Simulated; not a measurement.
# The band structure of BeS

Two layers of BeS; a = 3.428 Å in the plane. The bands below were calculated with the PBEsol functional (a plane-wave cutoff of 420 eV and 6 × 6 × 1 k-points). Dots are the computed points. Zero is the top of the valence band.

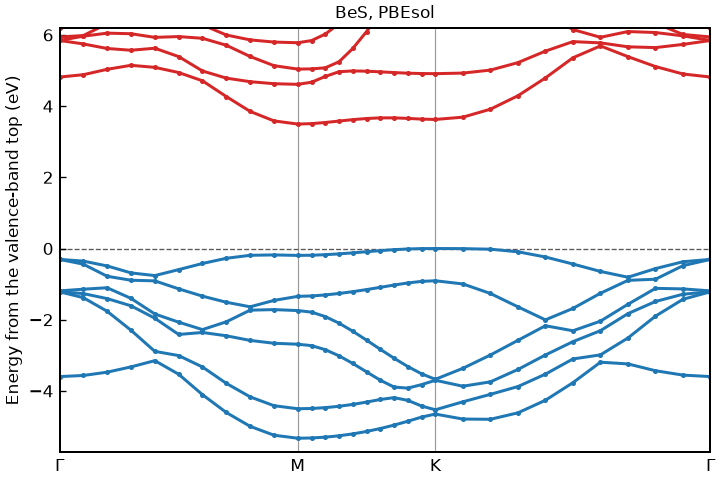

On the lines shown, the highest filled state is at K, the lowest empty one at M. That makes an indirect gap of 3.50 eV. Vertical transitions start at 3.63 eV, at K. The uppermost set of filled bands, six in number, spans 5.3 eV on these lines. Gaps from PBEsol tend to fall short of measured ones, often by a third or more.

| point | highest filled (eV) | lowest empty (eV) | difference (eV) |
| --- | --- | --- | --- |
| Γ | −0.30 | 4.82 | 5.12 |
| M | −0.19 | 3.50 | 3.69 |
| K | 0.00 | 3.63 | 3.63 |

The run (SCF and bands, PBEsol, BeS, 4 atoms, k-mesh 6×6×1, cutoff 420 eV) took 2.6 s on 4 threads of Arm Neoverse V1, shared host.
